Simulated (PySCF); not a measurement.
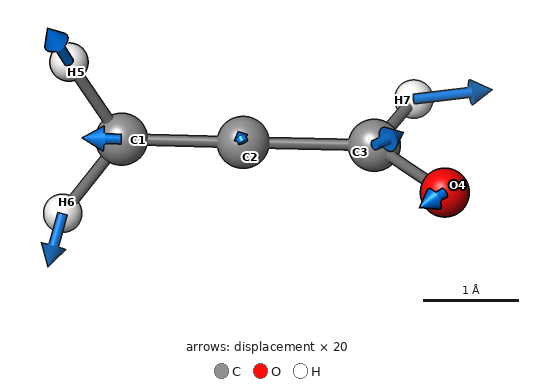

A relaxation of C₃H₃O (multiplicity 2). The starting structure is drawn; blue arrows show the displacements, magnified 20 times. The two geometries are superimposed by the best rigid fit.

A ball-and-stick model, seen from a free direction.

The start comes from GFN2-xTB.

Theory: PBE0-D3(BJ)/def2-SVP geometry optimisation, gas phase in PySCF 2.14.0, density-fitted response routines. 

### Which element moves most?

Hydrogen: up to 0.043 Å, against 0.022 Å for carbon.

### What did the optimiser do to the structure, and how much energy did it gain?

The atom that moves furthest after the best rigid fit is H7 (0.043 Å). Largest moves by element: H 0.043 Å, C 0.022 Å, O 0.018 Å. Near-neighbour distances that change, for instance: C2–C3 1.382 → 1.401 Å, C1–C2 1.281 → 1.299 Å, C1–H5 1.084 → 1.099 Å, C3–H7 1.109 → 1.116 Å. Among the angles between lasting bonds that change: H5–C1–H6 114.4° → 116.9°, C2–C3–O4 126.1° → 123.9°. Over 5 geometry steps the energy falls by 0.038 eV. Largest force component: 0.87 eV/Å at the start, 0.012 eV/Å at the end. The run took roughly 16 core-seconds on a shared host.
